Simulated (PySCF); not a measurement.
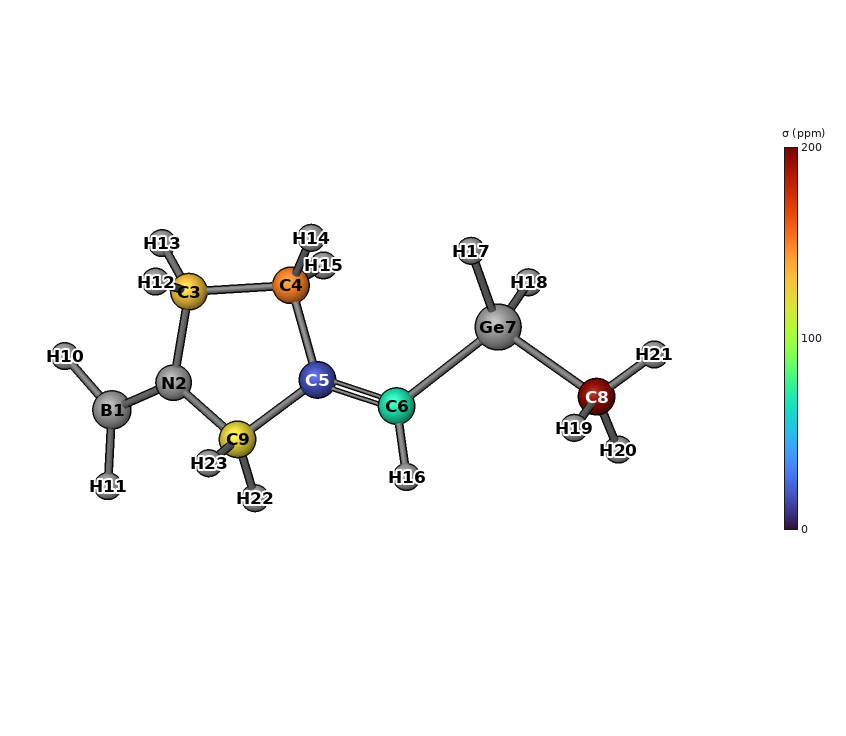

Atoms are coloured by their isotropic NMR shieldings (C only, the others grey). The geometry was computed by an optimisation with GFN2-xTB. No frequency run is at hand to confirm it as a minimum. Level of theory: GIAO PBE0/pcSseg-1 NMR shielding, non-relativistic, gas phase (PySCF 2.14.0).

Give the isotropic NMR shieldings of the C atoms atom by atom.

| atom | σ (ppm) |
| --- | --- |
| C3 | 129.2 |
| C4 | 148.8 |
| C5 | 17.7 |
| C6 | 68.3 |
| C8 | 194.3 |
| C9 | 122.9 |

The geometry is semi-empirical. Around B, Ge such bond lengths and angles can be off by a tenth of an ångström or more and by several degrees, and values that hang on the shape move with them.

Timing: the PBE0/pcSseg-1 NMR shielding run behind this (23 atoms in its input) took 90 s (wall time) on one thread of Arm Neoverse V1, with a peak memory of 1.2 GiB. The host was shared with other jobs.
